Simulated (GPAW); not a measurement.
**C$_{2}$HCl$_{2}$O (charge −1): calculation of the molecule and its ions**

- system: C$_{2}$HCl$_{2}$O, charge −1, SMILES [O-]C=C(Cl)Cl
- method: revPBE/real-space grid, scalar-relativistic datasets (GPAW 26.7.0)

The geometry comes from this level: GFN2-xTB.

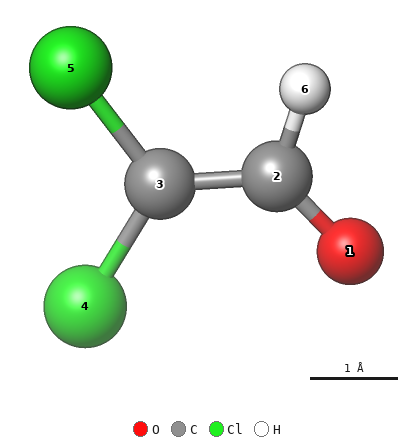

Fig. 1: The input geometry (ball-and-stick view, seen at an oblique angle; atoms are numbered from 1 in the order of the input).

Input (calc.py)
```python
import numpy as np
from ase import Atoms
from ase.units import Bohr
from gpaw import GPAW

# Atomic positions
positions_bohr = np.array(
              [[  0.173534,  -2.602058,   2.371115],
               [  0.399091,  -0.477572,   1.377421],
               [ -0.305153,   0.277903,  -0.972944],
               [ -1.732425,  -1.672899,  -3.210097],
               [  0.184097,   3.367454,  -2.035367],
               [  1.280875,   1.107172,   2.469872]])
system = Atoms(["O", "C", "C", "Cl", "Cl", "H"], positions=positions_bohr * Bohr)
system.center(vacuum=5.5)

energies = {}
for name, charge, unpaired in [("start", -1, 0), ("oxidised", 0, 1)]:
    system.set_initial_magnetic_moments([unpaired / len(system)] * len(system))
    gpaw_calc = GPAW(mode="fd",
                     h=0.18,
                     xc="revPBE",
                     charge=charge,
                     occupations={"name": "fermi-dirac", "width": 0.0, "fixmagmom": unpaired > 0},
                     maxiter=100,
                     symmetry="off",
                     txt=f'{name}.txt')
    system.calc = gpaw_calc
    energies[name] = system.get_potential_energy()
    print(f'{name:10} {energies[name]:12.5f} eV')

ip = energies["oxidised"] - energies["start"]
print(f"Vertical IP = {ip:.3f} eV")
```

Run on 1 thread of Arm Neoverse V2, 24 GiB of memory available, shared host.

Run as:
```bash
python3 -u calc.py | tee calc.out
```

Output
```
start         -32.42206 eV
oxidised      -30.16310 eV
Vertical IP = 2.259 eV
```

Results in brief

```tsv
quantity	value
outcome	converged
ionisation energy	2.26 eV
wall time	2.1 min
peak memory	1.5 GiB
```
